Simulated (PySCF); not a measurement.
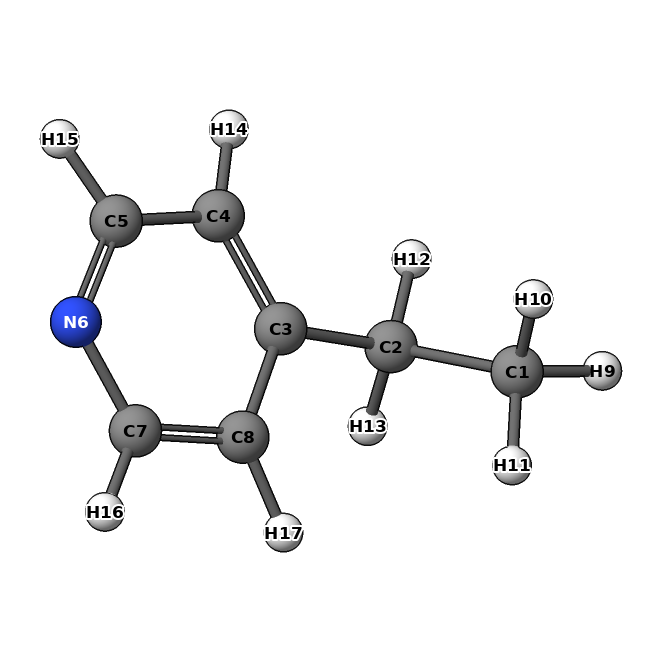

The questions are on isotropic NMR shieldings of the C atoms. Geometry: a frame of a GFN2-xTB molecular-dynamics simulation, not a minimum. Method: GIAO PBE0/pcSseg-1 NMR shielding, non-relativistic, gas phase (PySCF 2.14.0).

Q: Which C atom is the most shielded (lowest chemical shift)?

A: C1 (165.3 ppm).

Q: Which C atom is the least shielded (highest chemical shift)?

A: C5 (25.3 ppm).

Q: How wide is the range of C shifts?

A: 140.0 ppm.

List the isotropic NMR shieldings of the C atoms.

```tsv
atom	σ (ppm)
C1	165.3
C2	151.0
C3	26.0
C4	63.2
C5	25.3
C7	26.5
C8	55.0
```

Run time: the PBE0/pcSseg-1 NMR shielding run behind this (17 atoms in its input) took 23 s of wall time on one thread (processor not recorded).
